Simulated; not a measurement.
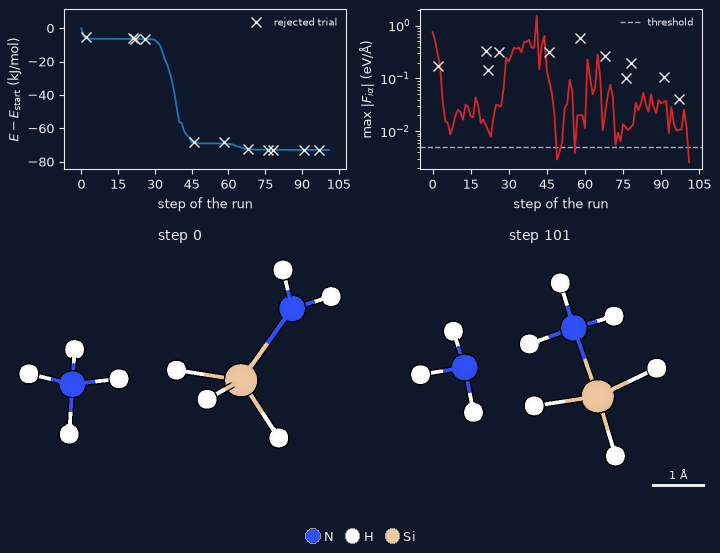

First and last geometry of a relaxation of SiN2H9 (charge +1), with the history of the run. The picture is a ball-and-stick view, seen at a tilt.

The calculation used RKS PBE0-D4/def2-TZVP.

Input file:
```yaml
crystal:
  periodic: [false, false, false]
  atoms:
    - {symbol: N, position_ang: [-0.646994, -0.463792, -2.412082]}
    - {symbol: H, position_ang: [0.039923, -0.075605, -3.082676]}
    - {symbol: H, position_ang: [-0.735077, -1.484129, -2.565290]}
    - {symbol: H, position_ang: [-1.567394, -0.014520, -2.565537]}
    - {symbol: H, position_ang: [-0.312780, -0.272239, -1.385082]}
    - {symbol: Si, position_ang: [0.874397, 0.210546, 1.238014]}
    - {symbol: N, position_ang: [-0.104660, 0.540583, 2.596084]}
    - {symbol: H, position_ang: [1.629260, -1.071350, 1.396014]}
    - {symbol: H, position_ang: [0.072405, -0.055192, -0.093945]}
    - {symbol: H, position_ang: [1.705416, 1.395202, 0.858713]}
    - {symbol: H, position_ang: [-0.446879, 1.475432, 2.824473]}
    - {symbol: H, position_ang: [-0.507616, -0.184936, 3.191415]}
basis:
  gaussian: {orbitals: def2-TZVP}
total_charge: 1
hamiltonian: {xc: pbe0, dispersion: d4}
relax: {f_tol: 0.005, max_steps: 200}
```

Run as
```bash
dft run in.yaml --threads 4 --pin off --events-out ev --progress --plain --max-ram 9574MiB
```

### What do the curves and the structures tell?

It converged. Over 90 accepted moves (101 points after the start) the energy falls by 73.0 kJ/mol. Largest force component: 0.75 eV/Å at the start, 0.0026 eV/Å at the end. The line search rejected the trial steps at points 2, 21, 22, 26, 46, 58, 68, 76 and more of the run, counted from 0. The forces were under the threshold at step 49 (counted from 0), but the run went on from there. H4 moves most after the best rigid fit: 2.51 Å. By element the largest moves are H 2.51 Å, N 1.82 Å, Si 0.53 Å. Among the contacts that change: H4–N7 5.394 → 1.109 Å, N1–H4 1.036 → 1.614 Å, Si6–N7 1.706 → 1.850 Å, Si6–H9 1.577 → 1.474 Å. New bonds form, among them: H4–N7 (5.39 → 1.11 Å). Bonds break, among them: N1–H4 (1.04 → 1.61 Å). Bond angles that change, for instance: H8–Si6–H9 101.6° → 114.2°, Si6–N7–H12 123.6° → 111.8°, Si6–N7–H11 123.2° → 111.8°.

Cost: the PBE0-D4/def2-TZVP relaxation behind this (12 atoms in its input) took 1.9 min (wall time) on 4 threads of AMD EPYC 7B13. The host was shared, so the time is rough. The program was a development build.
